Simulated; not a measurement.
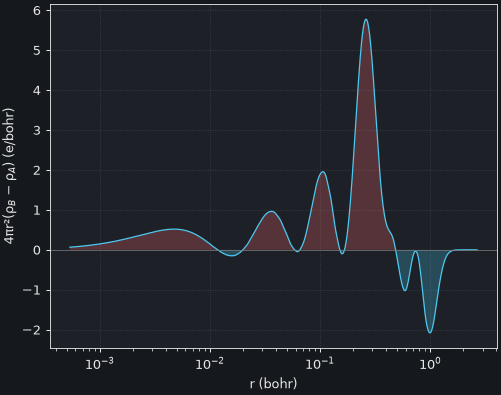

The Pu⁷⁴⁺ ion was computed in two configurations: [Ar] 3d1 4s1 (high spin); [Ar] 3d1 7p1 (high spin). Level of theory: scalar-relativistic Kohn-Sham, r2SCAN, spin-polarised, spherical densities, finite nucleus. Computed with the in-house radial solver.

The plot shows the radial density of run B less that of run A; on the logarithmic r axis, areas aren't charges.

Question: Assign A and B and describe the change of the density.

Answer: A is [Ar] 3d1 7p1 (high spin); B is [Ar] 3d1 4s1 (high spin). B holds 0.88 electrons more than A where the difference is positive (most at r = 0.26 bohr) and 0.88 electrons fewer where it is negative (most at r = 1.0 bohr), with no net change. The energy of B less that of A is −4222 eV.

Of two timed runs behind this, the shorter took 0.16 s of wall time and the longer 0.17 s, on one thread (processor not recorded).
